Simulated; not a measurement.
```xyz
16

Ho    0.2529    0.9865    0.7634
S     2.6969    0.2657    0.6137
C     1.9979   -0.6455   -0.8231
H     0.8687   -0.6141   -0.9088
H     2.2240   -1.7279   -0.7510
H     2.4030   -0.2535   -1.7763
S    -0.4118    3.3101   -0.0062
C    -1.7428    2.4099   -0.9030
H    -1.7158    1.2912   -0.7710
H    -1.6651    2.5975   -1.9919
H    -2.7420    2.7312   -0.5502
S    -1.5154   -0.8672    0.8627
C    -0.3443   -2.1591    1.4641
H     0.6845   -1.7677    1.6396
H    -0.2742   -2.9768    0.7199
H    -0.7167   -2.5802    2.4180
```

Geometry: PBE-D4/def2-SVP.

Method: UKS PBE-D4/def2-TZVP.

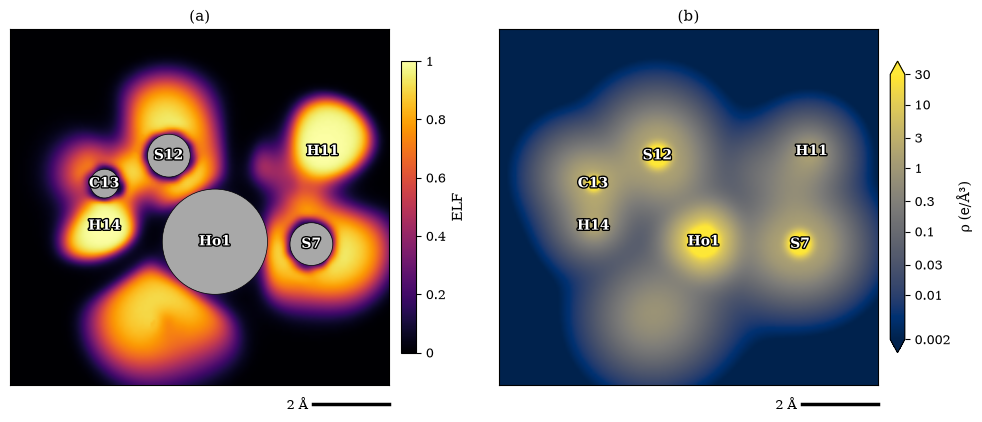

C$_{3}$H$_{9}$HoS$_{3}$ (quintet). (a) electron localisation function; (b) electron density on the plane of atoms S7, Ho1 and S12. Grey discs cover the atomic cores in the ELF map.

**Read the bonding off the picture.**

- The section cuts through Ho, S, H and C sites.
- C–S (1.84 Å): the density is about 1.1 e/Å³ at the midpoint; the ELF peaks at about 0.90 between the atoms, as expected for localised, covalent bonding.
- Ho–S (2.54 Å): ρ at the midpoint is about 0.47 e/Å³; the ELF peaks at about 0.85 in the valence shell of S, 0.9 Å from its nucleus, and is about 0.35 at the midpoint.
- C–H (1.11 Å): ρ at the midpoint is about 1.9 e/Å³; the ELF climbs to about 1 towards the hydrogen, as it does in any bond to H (a covalent bond by its length).

Run time: the PBE-D4/def2-TZVP single point behind this (16 atoms in its input) took 2.2 min (wall time) on 4 threads of Intel Xeon at 2.5 GHz. Command: `dft run in.yaml --threads 4 --pin off --events-out ev --progress --plain --max-ram 6963MiB`. The host was shared with other jobs. The program was a development build.
